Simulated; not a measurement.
**H₂: geometry relaxation**

System: H₂.
Method: RKS BHLYP-D4/def2-SVPD.

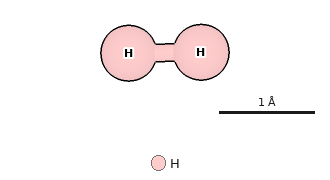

*The input geometry (ball-and-stick view, seen on its broad side).*

Bond lengths as drawn: H–H 0.77 Å.

**The input**
```yaml
crystal:
  periodic: [false, false, false]
  atoms:
    - { symbol: H, position_ang: [0.0, 0.0, -0.02378] }
    - { symbol: H, position_ang: [0.0, 0.0, 0.74378] }
basis:
  gaussian: { orbitals: def2-SVPD }
hamiltonian:
  xc: { name: BHLYP }
  dispersion: d4
output:
  forces: true
relax:
  f_tol: 0.003
  max_steps: 120
```

Hardware: 1 thread of Intel Xeon @ 2.50GHz (Skylake/Cascade Lake), 64 GiB of memory available, shared host.

Run as:
```bash
dft run input.yaml --threads 1 --pin off --max-ram 2560MiB --backend cpu --events-out ev --progress --plain --runs-dir out
```

**Log**
```
The last accepted step is kept in [file] (removed where the run ends without a failure and the disk answers)
Engine: dft, x86_64-unknown-linux-gnu
Functional definition: BHLYP
  parameter a = 0.5
  exchange = (1 - a)*b88_x + a*exact_x
  correlation = lyp_c
128 factors; their error is unknown
mean field evaluation 1: about -31.6819 eV, gradient 1.6e0 eV
mean field evaluation 2: about -31.6895 eV, gradient 5.5e-2 eV
mean field evaluation 4: about -31.6879 eV, gradient 6.7e-2 eV
mean field evaluation 8: about -31.6879 eV, gradient 4.0e-7 eV
mean field -31.68790832 eV, -1.1645091520 hartree, gradient 4.6e-7 eV, S^2 0.000000; 0 other end points of the search recorded, 0 dependent functions left out
the calculation of the forces begins
reference -31.68798115 eV, -1.1645118284 hartree; 1, 1 occupied and 15, 15 virtual orbitals, 128 factors
relax step   1: F+E_penalty+E_count = -31.68966406 eV  Δ(F+E_penalty+E_count) = +0.000e0 eV  max|allowed force component| = 5.194e-1 eV/Å  Δτ_max = 0.0000 Å  (17 SCF iters, accepted)
these checks for a lower state are left out or cut short: starts, cluster_reference, orbital_swaps, neighbouring_geometries, increment
128 factors; their error is unknown
mean field evaluation 16: about -31.6918 eV, gradient 4.4e-5 eV
mean field -31.69175238 eV, -1.1646504187 hartree, gradient 4.4e-5 eV, S^2 0.000000; 0 other end points of the search recorded, 0 dependent functions left out
the calculation of the forces begins
reference -31.69182463 eV, -1.1646530735 hartree; 1, 1 occupied and 15, 15 virtual orbitals, 128 factors
relax step   2: F+E_penalty+E_count = -31.69349826 eV  Δ(F+E_penalty+E_count) = -3.834e-3 eV  max|allowed force component| = 4.073e-2 eV/Å  Δτ_max = 0.0079 Å  (16 SCF iters, accepted)
these checks for a lower state are left out or cut short: starts, cluster_reference, orbital_swaps, neighbouring_geometries, increment
128 factors; their error is unknown
mean field -31.69177410 eV, -1.1646512166 hartree, gradient 8.9e-6 eV, S^2 0.000000; 0 other end points of the search recorded, 0 dependent functions left out
the calculation of the forces begins
reference -31.69184638 eV, -1.1646538729 hartree; 1, 1 occupied and 15, 15 virtual orbitals, 128 factors
relax step   3: F+E_penalty+E_count = -31.69352047 eV  Δ(F+E_penalty+E_count) = -2.221e-5 eV  max|allowed force component| = 1.486e-4 eV/Å  Δτ_max = 0.0005 Å  (12 SCF iters, accepted)
128 factors; their error is unknown
mean field evaluation 32: about -31.6918 eV, gradient 4.7e-7 eV
```

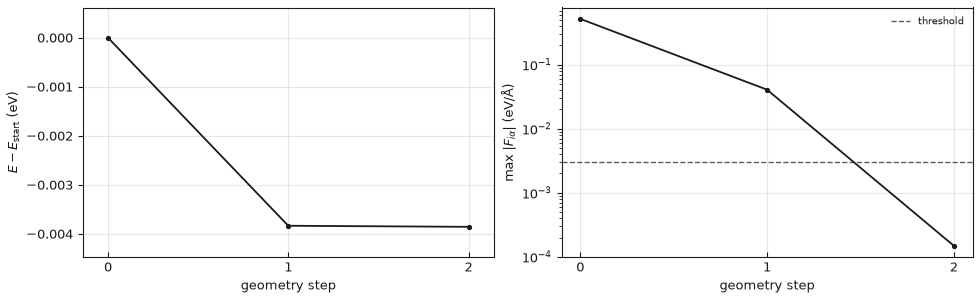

*Progress of the relaxation, step by step (the first geometry is step 0 here and step 1 in the log).*

The energy falls by 0.004 eV in 2 geometry steps. The largest force component goes from 0.52 to 0.00015 eV/Å. The largest moves after the best rigid fit, 0.007 Å, are those of H1 and H2. Among the contacts that change: H1–H2 0.768 → 0.753 Å. (Atoms are counted from 1 in the order of the input.)

```
mean field -31.69177410 eV, -1.1646512166 hartree, gradient 8.9e-6 eV, S^2 0.000000; 1 other end points of the search recorded, 0 dependent functions left out
the calculation of the forces begins
reference -31.69184638 eV, -1.1646538729 hartree; 1, 1 occupied and 15, 15 virtual orbitals, 128 factors
Total energy: -31.69359276 eV, -1.1647180511 hartree
Atom 0 at    -0.000000    -0.000000    -0.016469 Å, force    -0.000000     0.000000     0.000149 eV/Å
Atom 1 at     0.000000     0.000000     0.736469 Å, force     0.000000     0.000000    -0.000149 eV/Å
Dipole moment:     0.000000    -0.000000     0.000000 e Å
```

**Trajectory as extended XYZ (Å, eV, eV/Å), 3 frames, from step=1 to step=3**
```
2
Properties=species:S:1:pos:R:3:forces:R:3 step=1 energy=-31.68966
H     0.0000    0.0000   -0.0238    0.0000   0.0000   0.5194
H     0.0000    0.0000    0.7438    0.0000   0.0000  -0.5194
2
Properties=species:S:1:pos:R:3:forces:R:3 step=2 energy=-31.69350
H     0.0000    0.0000   -0.0159    0.0000   0.0000  -0.0407
H     0.0000    0.0000    0.7359    0.0000   0.0000   0.0407
2
Properties=species:S:1:pos:R:3:forces:R:3 step=3 energy=-31.69352
H     0.0000    0.0000   -0.0165    0.0000   0.0000   0.0001
H     0.0000    0.0000    0.7365    0.0000   0.0000  -0.0001
```

**Key numbers**

```json
{"quantity": "outcome", "value": "converged"}
{"quantity": "total energy", "value": "−31.6936 eV"}
{"quantity": "mean-field energy", "value": "−31.6918 eV"}
{"quantity": "largest force (length of the vector) at the end", "value": "under 0.001 eV/Å"}
{"quantity": "peak memory", "value": "0.1 GiB"}
```

Time and hardware: the run behind this (2 atoms in its input) took 0.32 s of wall time on one thread of Intel Xeon Platinum 8259CL (Skylake/Cascade Lake). The machine was shared with other jobs. The program was a development build.
